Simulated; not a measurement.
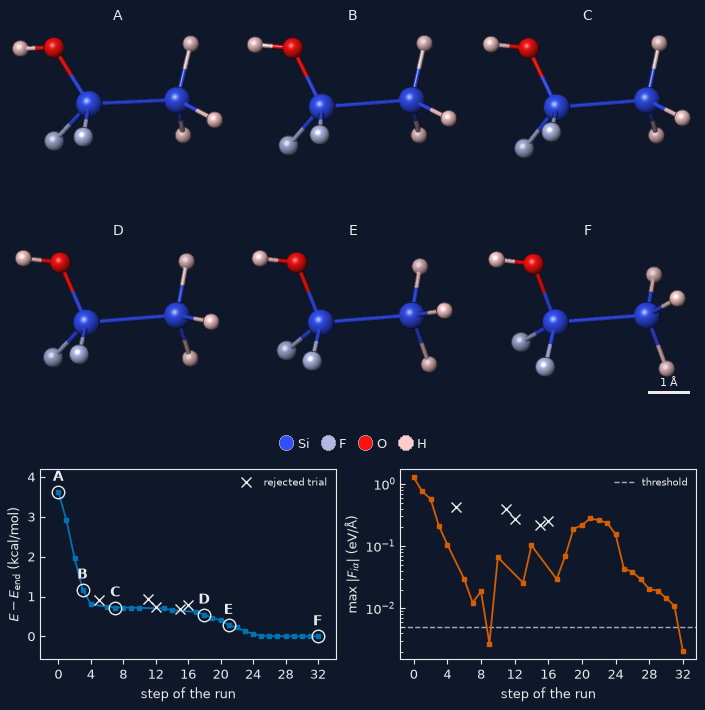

Frames of a relaxation of Si₂H₄OF₂, marked on the history of the run. Style: ball-and-stick. Shown at a tilt.

The calculation used an electronic-structure code, RKS PBE0-D4/def2-TZVP. Set-up: force threshold 0.005 eV/Å; at most 200 steps.

What happens along the run?

The largest moves after the best rigid fit, 0.93 Å, are those of H atoms. Largest moves by element: H 0.93 Å, F 0.67 Å, O 0.30 Å, Si 0.28 Å. Among the contacts that change: O–Si 1.639 → 1.621 Å, F–Si 1.608 → 1.592 Å, Si–Si 2.324 → 2.328 Å, H–Si 1.490 → 1.485 Å. Among the angles between lasting bonds that change: Si–Si–O 118.4° → 109.3°, F–Si–O 103.5° → 110.1°, Si–O–H 114.4° → 120.5°. Among other motions, groups turn about Si–Si by about 55°, O–Si by about 50°. The energy falls by 3.63 kcal/mol in 27 accepted moves (32 points after the start). Largest force component: 1.3 eV/Å at the start, 0.0021 eV/Å at the end. The line search rejected the trial steps at points 5, 11, 12, 15, 16 of the run, counted from 0. The forces were under the threshold at step 9 (counted from 0), but the run went on from there. The run took about 80 s of wall time on a shared GPU. From step 0 to 3: an H atom moves most (0.19 Å), energy −2.45 kcal/mol. From step 3 to 7: an H atom moves most (0.27 Å), energy −0.45 kcal/mol. From step 7 to 18: H atoms move most (0.30 Å), energy −0.18 kcal/mol. From step 18 to 21: H atoms move most (0.29 Å), energy −0.26 kcal/mol. From step 21 to 32: H atoms move most (0.31 Å), energy −0.28 kcal/mol.
